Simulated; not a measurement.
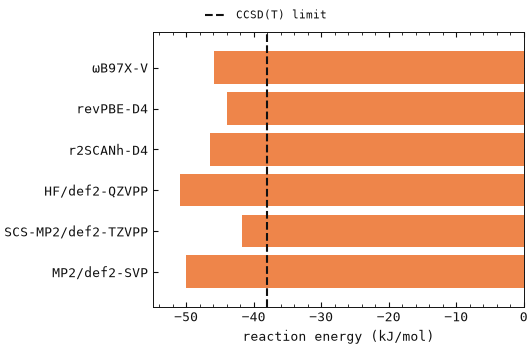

Electronic reaction energy of CH₆SeSn ([CH3][SnH2][SeH]) + H₂O (O) → SnH₄SeO ([OH][SnH2][SeH]) + CH₄ (C) (SMILES in brackets) at several levels (functionals in def2-TZVPP unless a basis is named), isolated molecules at PBE0-D4 triple-zeta geometries, minima by their frequencies, no zero-point or thermal terms. The line is frozen-core CCSD(T) at the basis limit (MP2 extrapolated from triple and quadruple zeta, plus CCSD(T) less MP2 in a smaller set). The distance of SCS-MP2/def2-TZVPP and MP2/def2-SVP to the limit includes basis error. Core potentials past Kr.

> What range do the values span, the line included?

From −50.8 kJ/mol (HF/def2-QZVPP) to −38.0 kJ/mol (CCSD(T) limit).

> Give the values.

| level | kJ/mol | less CCSD(T) limit |
| --- | --- | --- |
| ωB97X-V | −45.8 | −7.8 |
| revPBE-D4 | −44.0 | −6.0 |
| r2SCANh-D4 | −46.4 | −8.4 |
| HF/def2-QZVPP | −50.8 | −12.8 |
| SCS-MP2/def2-TZVPP | −41.7 | −3.7 |
| MP2/def2-SVP | −50.0 | −12.0 |
| CCSD(T) limit | −38.0 | 0.0 |

Caveats: no scalar relativity up to krypton; outer-core shells are correlated without core-valence functions, which makes the correlated values less sure; spin-orbit coupling is left out, and with Sn it can shift these values.
